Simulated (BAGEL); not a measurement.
# doublet [C2H3N3]+: levels of theory compared

We compute a comparison of 4 runs (UHF/3-21G, ROHF/6-31G*, UHF/6-31G*, ROHF/def2-SVP) of doublet [C2H3N3]+. 

The calculation is run with BAGEL 1.2.2.

### 1 The system as given

[C2H3N3]+: 8 atoms, total charge +1, spin state doublet. As SMILES of the parent species, `c1c[nH]nn1`. The shape is that of a GFN2-xTB optimisation. That shape belongs to the parent species and isn't relaxed for this state.

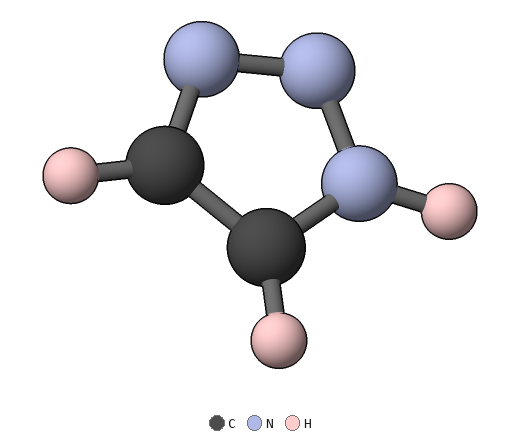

Viewed from a chosen angle; carbon dark grey, nitrogen light blue, hydrogen pink.

### 2 The energy at UHF/3-21G (density fitting with qzvpp-jkfit) (run 1)

calc.json

```json
{ "bagel": [

{
  "title": "molecule",
  "basis": "3-21g",
  "df_basis": "qzvpp-jkfit",
  "angstrom": true,
  "geometry": [
    { "atom": "C", "xyz": [   -0.278470,    1.052000,    0.026660 ] },
    { "atom": "C", "xyz": [    0.433470,    0.037910,    0.621550 ] },
    { "atom": "N", "xyz": [    0.178370,   -1.035920,   -0.160320 ] },
    { "atom": "N", "xyz": [   -0.631060,   -0.695660,   -1.158470 ] },
    { "atom": "N", "xyz": [   -0.905270,    0.544010,   -1.053160 ] },
    { "atom": "H", "xyz": [   -0.374290,    2.081430,    0.299710 ] },
    { "atom": "H", "xyz": [    1.061920,   -0.002980,    1.485360 ] },
    { "atom": "H", "xyz": [    0.515330,   -1.980790,   -0.061340 ] }
  ]
},
{
  "title": "uhf",
  "charge": 1,
  "nopen": 1
},
{
  "title": "print",
  "file": "orbitals.molden",
  "orbitals": true
}

]}
```

Run with:

```
$ BAGEL_NUM_THREADS=1 BAGEL calc.json > calc.out
```

Log:

```text
* using 1 threads per process

  ===============================================================
  ===============================================================

  *** Geometry ***

  { "atom" : "C", "xyz" : [     -0.526232,      1.987992,      0.050380 ] },
  { "atom" : "C", "xyz" : [      0.819140,      0.071640,      1.174559 ] },
  { "atom" : "N", "xyz" : [      0.337070,     -1.957605,     -0.302961 ] },
  { "atom" : "N", "xyz" : [     -1.192531,     -1.314607,     -2.189191 ] },
  { "atom" : "N", "xyz" : [     -1.710712,      1.028030,     -1.990184 ] },
  { "atom" : "H", "xyz" : [     -0.707306,      3.933333,      0.566370 ] },
  { "atom" : "H", "xyz" : [      2.006738,     -0.005631,      2.806924 ] },
  { "atom" : "H", "xyz" : [      0.973833,     -3.743151,     -0.115916 ] },

  Number of auxiliary basis functions:      435

  Since a DF basis is specified, we compute 2- and 3-index integrals:
    o Being stored without compression. Storage requirement is 0.009 GB

  Number of basis functions:       51
  Number of electrons      :       36

    * METHOD: MOLECULE                             0.38

  *** Open-shell HF ***

  === Nuclear Repulsion ===
   166.4544973201

      * DIIS with orbital gradients will be used.

  === UHF iteration (3-21g) ===
      0       -238.95442992          0.03404415           0.11
      1       -239.03741907          0.01778027           0.09
      2       -239.05212656          0.01134917           0.07
      3       -239.06000772          0.00147601           0.07
      4       -239.06219810          0.00074931           0.09
      5       -239.06309577          0.00050145           0.11
      6       -239.06402381          0.00040094           0.10
      7       -239.06483405          0.00026353           0.11
      8       -239.06503476          0.00013457           0.10
      9       -239.06505426          0.00008302           0.10
     10       -239.06506599          0.00004744           0.09
     11       -239.06506836          0.00003241           0.09
     12       -239.06507188          0.00001846           0.10
     13       -239.06507373          0.00001153           0.10
     14       -239.06507475          0.00000584           0.11
     15       -239.06507496          0.00000297           0.10
     16       -239.06507499          0.00000192           0.10
     17       -239.06507501          0.00000154           0.10
     18       -239.06507502          0.00000104           0.11
     19       -239.06507502          0.00000085           0.11
     20       -239.06507502          0.00000040           0.11
     21       -239.06507502          0.00000033           0.09
     22       -239.06507502          0.00000025           0.12
     23       -239.06507502          0.00000015           0.11
     24       -239.06507502          0.00000007           0.09
     25       -239.06507502          0.00000004           0.13
     26       -239.06507502          0.00000002           0.11
     27       -239.06507502          0.00000001           0.11
     28       -239.06507502          0.00000001           0.11
    * SCF iteration converged.

    * S^2 (UHF) is 0.9290

    * Permanent dipole moment:
           (   -1.466809,     0.139618,    -1.999412) a.u.

    * METHOD: UHF                                  3.13

    * METHOD: PRINT                                0.01

  ===============================================================
```

Run time: 4.2 s. Hardware: 1 thread of Intel Xeon at 2.50GHz (Skylake/Cascade Lake), shared host; peak memory 0.079 GiB.

### 3 A single-point energy at ROHF/6-31G(d) (density fitting with qzvpp-jkfit, spherical functions) (run 2)

hf.json

```json
{ "bagel": [

{
  "title": "molecule",
  "basis": "6-31gs.json",
  "df_basis": "qzvpp-jkfit",
  "angstrom": true,
  "geometry": [
    { "atom": "C", "xyz": [      -0.278470,       1.052000,       0.026660 ] },
    { "atom": "C", "xyz": [       0.433470,       0.037910,       0.621550 ] },
    { "atom": "N", "xyz": [       0.178370,      -1.035920,      -0.160320 ] },
    { "atom": "N", "xyz": [      -0.631060,      -0.695660,      -1.158470 ] },
    { "atom": "N", "xyz": [      -0.905270,       0.544010,      -1.053160 ] },
    { "atom": "H", "xyz": [      -0.374290,       2.081430,       0.299710 ] },
    { "atom": "H", "xyz": [       1.061920,      -0.002980,       1.485360 ] },
    { "atom": "H", "xyz": [       0.515330,      -1.980790,      -0.061340 ] }
  ]
},

{ "title": "rohf", "charge": 1, "nopen": 1 },

{ "title": "print", "file": "orbitals.molden", "orbitals": true }

]}
```

The basis set 6-31G* is read from a file made from the Basis Set Exchange's data (not shown).

Run with:

```
$ BAGEL_NUM_THREADS=1 BAGEL hf.json > hf.out
```

Log:

```text
* using 1 threads per process

  ===============================================================
  ===============================================================

  *** Geometry ***

  { "atom" : "C", "xyz" : [     -0.526232,      1.987992,      0.050380 ] },
  { "atom" : "C", "xyz" : [      0.819140,      0.071640,      1.174559 ] },
  { "atom" : "N", "xyz" : [      0.337070,     -1.957605,     -0.302961 ] },
  { "atom" : "N", "xyz" : [     -1.192531,     -1.314607,     -2.189191 ] },
  { "atom" : "N", "xyz" : [     -1.710712,      1.028030,     -1.990184 ] },
  { "atom" : "H", "xyz" : [     -0.707306,      3.933333,      0.566370 ] },
  { "atom" : "H", "xyz" : [      2.006738,     -0.005631,      2.806924 ] },
  { "atom" : "H", "xyz" : [      0.973833,     -3.743151,     -0.115916 ] },

  Number of auxiliary basis functions:      435

  Since a DF basis is specified, we compute 2- and 3-index integrals:
    o Being stored without compression. Storage requirement is 0.020 GB

  Number of basis functions:       76
  Number of electrons      :       36

    * METHOD: MOLECULE                             0.53

  *** Open-shell HF ***

  === Nuclear Repulsion ===
   166.4544973201

      * DIIS with orbital gradients will be used.

  === ROHF iteration (6-31gs.json) ===
      0       -240.29693856          0.03410679           0.21
      1       -240.39956132          0.02020880           0.21
      2       -240.42187666          0.01336543           0.18
      3       -240.44017387          0.00172963           0.18
      4       -240.44068103          0.00080593           0.17
      5       -240.44088380          0.00042338           0.18
      6       -240.44100381          0.00026014           0.18
      7       -240.44107425          0.00018605           0.17
      8       -240.44110117          0.00009095           0.17
      9       -240.44113340          0.00005639           0.17
     10       -240.44114279          0.00004176           0.17
     11       -240.44114962          0.00003105           0.17
     12       -240.44115107          0.00001775           0.17
     13       -240.44115281          0.00000991           0.17
     14       -240.44115527          0.00000536           0.18
     15       -240.44115521          0.00000289           0.20
     16       -240.44115577          0.00000207           0.21
     17       -240.44115584          0.00000116           0.21
     18       -240.44115590          0.00000066           0.20
     19       -240.44115602          0.00000047           0.20
     20       -240.44115603          0.00000032           0.21
     21       -240.44115604          0.00000022           0.20
     22       -240.44115606          0.00000016           0.20
     23       -240.44115606          0.00000012           0.12
     24       -240.44115607          0.00000007           0.12
     25       -240.44115608          0.00000005           0.14
     26       -240.44115608          0.00000002           0.16
     27       -240.44115608          0.00000001           0.13
     28       -240.44115608          0.00000001           0.15
    * SCF iteration converged.

    * S^2 (ROHF) is 0.7500

    * Permanent dipole moment:
           (   -1.332990,     0.108956,    -1.824367) a.u.

    * METHOD: ROHF                                 5.41

    * METHOD: PRINT                                0.01

  ===============================================================
```

It took 6.6 s on 1 thread of Intel Xeon at 2.50GHz (Skylake/Cascade Lake), shared host; peak memory 0.094 GiB.

### 4 The energy at UHF/6-31G(d) (density fitting with qzvpp-jkfit, spherical functions) (run 3)

calc.json

```json
{ "bagel": [

{
  "title": "molecule",
  "basis": "6-31gs.json",
  "df_basis": "qzvpp-jkfit",
  "angstrom": true,
  "geometry": [
    { "atom": "C", "xyz": [      -0.278470,       1.052000,       0.026660 ] },
    { "atom": "C", "xyz": [       0.433470,       0.037910,       0.621550 ] },
    { "atom": "N", "xyz": [       0.178370,      -1.035920,      -0.160320 ] },
    { "atom": "N", "xyz": [      -0.631060,      -0.695660,      -1.158470 ] },
    { "atom": "N", "xyz": [      -0.905270,       0.544010,      -1.053160 ] },
    { "atom": "H", "xyz": [      -0.374290,       2.081430,       0.299710 ] },
    { "atom": "H", "xyz": [       1.061920,      -0.002980,       1.485360 ] },
    { "atom": "H", "xyz": [       0.515330,      -1.980790,      -0.061340 ] }
  ]
},

{ "title": "uhf", "charge": 1, "nopen": 1 },

{ "title": "print", "file": "orbitals.molden", "orbitals": true }

]}
```

The basis set 6-31G* is read from a file made from the Basis Set Exchange's data (not shown).

Run with:

```
$ BAGEL_NUM_THREADS=1 BAGEL calc.json > calc.out
```

Log:

```text
* using 1 threads per process

  ===============================================================
  ===============================================================

  *** Geometry ***

  { "atom" : "C", "xyz" : [     -0.526232,      1.987992,      0.050380 ] },
  { "atom" : "C", "xyz" : [      0.819140,      0.071640,      1.174559 ] },
  { "atom" : "N", "xyz" : [      0.337070,     -1.957605,     -0.302961 ] },
  { "atom" : "N", "xyz" : [     -1.192531,     -1.314607,     -2.189191 ] },
  { "atom" : "N", "xyz" : [     -1.710712,      1.028030,     -1.990184 ] },
  { "atom" : "H", "xyz" : [     -0.707306,      3.933333,      0.566370 ] },
  { "atom" : "H", "xyz" : [      2.006738,     -0.005631,      2.806924 ] },
  { "atom" : "H", "xyz" : [      0.973833,     -3.743151,     -0.115916 ] },

  Number of auxiliary basis functions:      435

  Since a DF basis is specified, we compute 2- and 3-index integrals:
    o Being stored without compression. Storage requirement is 0.020 GB

  Number of basis functions:       76
  Number of electrons      :       36

    * METHOD: MOLECULE                             0.44

  *** Open-shell HF ***

  === Nuclear Repulsion ===
   166.4544973201

      * DIIS with orbital gradients will be used.

  === UHF iteration (6-31gs.json) ===
      0       -240.29693856          0.03410679           0.16
      1       -240.41025278          0.01970504           0.16
      2       -240.43704388          0.01242981           0.16
      3       -240.45368226          0.00132322           0.16
      4       -240.45597902          0.00054386           0.16
      5       -240.45667942          0.00029006           0.16
      6       -240.45757719          0.00025348           0.16
      7       -240.45807276          0.00021043           0.16
      8       -240.45854024          0.00011474           0.16
      9       -240.45859823          0.00006237           0.16
     10       -240.45860633          0.00003621           0.16
     11       -240.45860807          0.00002956           0.16
     12       -240.45861257          0.00001431           0.16
     13       -240.45861351          0.00000961           0.16
     14       -240.45861479          0.00000714           0.15
     15       -240.45861552          0.00000404           0.16
     16       -240.45861571          0.00000124           0.18
     17       -240.45861572          0.00000068           0.19
     18       -240.45861572          0.00000044           0.18
     19       -240.45861572          0.00000024           0.16
     20       -240.45861572          0.00000009           0.16
     21       -240.45861572          0.00000007           0.17
     22       -240.45861572          0.00000003           0.16
     23       -240.45861572          0.00000002           0.16
     24       -240.45861572          0.00000001           0.15
     25       -240.45861572          0.00000001           0.15
    * SCF iteration converged.

    * S^2 (UHF) is 0.9287

    * Permanent dipole moment:
           (   -1.363691,     0.156633,    -1.848235) a.u.

    * METHOD: UHF                                  4.45

    * METHOD: PRINT                                0.01

  ===============================================================
```

It took 5.4 s on 1 thread of Intel Xeon at 2.50GHz (Skylake/Cascade Lake), shared host; peak memory 0.095 GiB.

### 5 The energy at ROHF/def2-SVP (density fitting with qzvpp-jkfit) (run 4)

calc.json

```json
{ "bagel": [

{
  "title": "molecule",
  "basis": "svp",
  "df_basis": "qzvpp-jkfit",
  "angstrom": true,
  "geometry": [
    { "atom": "C", "xyz": [   -0.278470,    1.052000,    0.026660 ] },
    { "atom": "C", "xyz": [    0.433470,    0.037910,    0.621550 ] },
    { "atom": "N", "xyz": [    0.178370,   -1.035920,   -0.160320 ] },
    { "atom": "N", "xyz": [   -0.631060,   -0.695660,   -1.158470 ] },
    { "atom": "N", "xyz": [   -0.905270,    0.544010,   -1.053160 ] },
    { "atom": "H", "xyz": [   -0.374290,    2.081430,    0.299710 ] },
    { "atom": "H", "xyz": [    1.061920,   -0.002980,    1.485360 ] },
    { "atom": "H", "xyz": [    0.515330,   -1.980790,   -0.061340 ] }
  ]
},
{ "title": "rohf", "charge": 1, "nopen": 1 },
{ "title": "print", "file": "orbitals.molden", "orbitals": true }

]}
```

Run with:

```
$ BAGEL_NUM_THREADS=1 BAGEL calc.json > calc.out
```

Log:

```text
* using 1 threads per process

  ===============================================================
  ===============================================================

  *** Geometry ***

  { "atom" : "C", "xyz" : [     -0.526232,      1.987992,      0.050380 ] },
  { "atom" : "C", "xyz" : [      0.819140,      0.071640,      1.174559 ] },
  { "atom" : "N", "xyz" : [      0.337070,     -1.957605,     -0.302961 ] },
  { "atom" : "N", "xyz" : [     -1.192531,     -1.314607,     -2.189191 ] },
  { "atom" : "N", "xyz" : [     -1.710712,      1.028030,     -1.990184 ] },
  { "atom" : "H", "xyz" : [     -0.707306,      3.933333,      0.566370 ] },
  { "atom" : "H", "xyz" : [      2.006738,     -0.005631,      2.806924 ] },
  { "atom" : "H", "xyz" : [      0.973833,     -3.743151,     -0.115916 ] },

  Number of auxiliary basis functions:      435

  Since a DF basis is specified, we compute 2- and 3-index integrals:
    o Being stored without compression. Storage requirement is 0.025 GB

  Number of basis functions:       85
  Number of electrons      :       36

    * METHOD: MOLECULE                             0.48

  *** Open-shell HF ***

  === Nuclear Repulsion ===
   166.4544973201

      * DIIS with orbital gradients will be used.

  === ROHF iteration (svp) ===
      0       -240.14959715          0.02460800           0.18
      1       -240.23454314          0.01038254           0.17
      2       -240.24491414          0.00629550           0.17
      3       -240.25014147          0.00124167           0.18
      4       -240.25056422          0.00051203           0.18
      5       -240.25066991          0.00026774           0.18
      6       -240.25074124          0.00016026           0.18
      7       -240.25078479          0.00009752           0.18
      8       -240.25080705          0.00006191           0.18
      9       -240.25081546          0.00003933           0.20
     10       -240.25082509          0.00002868           0.20
     11       -240.25082842          0.00002184           0.20
     12       -240.25082992          0.00001618           0.20
     13       -240.25083043          0.00000961           0.19
     14       -240.25083120          0.00000518           0.21
     15       -240.25083274          0.00000286           0.21
     16       -240.25083249          0.00000149           0.21
     17       -240.25083287          0.00000081           0.21
     18       -240.25083288          0.00000043           0.21
     19       -240.25083291          0.00000026           0.18
     20       -240.25083294          0.00000016           0.19
     21       -240.25083293          0.00000009           0.20
     22       -240.25083295          0.00000005           0.15
     23       -240.25083294          0.00000003           0.14
     24       -240.25083294          0.00000002           0.14
     25       -240.25083295          0.00000001           0.13
    * SCF iteration converged.

    * S^2 (ROHF) is 0.7500

    * Permanent dipole moment:
           (   -1.358243,     0.109532,    -1.859403) a.u.

    * METHOD: ROHF                                 5.07

    * METHOD: PRINT                                0.02

  ===============================================================
```

It took 6.3 s on 1 thread of Intel Xeon at 2.50GHz (Skylake/Cascade Lake), shared host; peak memory 0.1 GiB.

### 6 The series

| run | level | energy (Eh) | ⟨S²⟩ | wall time |
| --- | --- | --- | --- | --- |
| 1 | UHF/3-21G (density fitting with qzvpp-jkfit) | -239.065075 | 0.929 | 4.2 s |
| 2 | ROHF/6-31G* (density fitting with qzvpp-jkfit, spherical functions) | -240.441156 | 0.750 | 6.6 s |
| 3 | UHF/6-31G* (density fitting with qzvpp-jkfit, spherical functions) | -240.458616 | 0.929 | 5.4 s |
| 4 | ROHF/def2-SVP (density fitting with qzvpp-jkfit) | -240.250833 | 0.750 | 6.3 s |

### 7 What came out

```
           quantity          value
run 4: total energy  -240.25083 Eh
        run 4: ⟨S²⟩          0.750
```

Spin contamination of the reference: run 1 ⟨S²⟩ = 0.93, run 3 ⟨S²⟩ = 0.93. All runs together took 23 s, the longest 6.6 s.
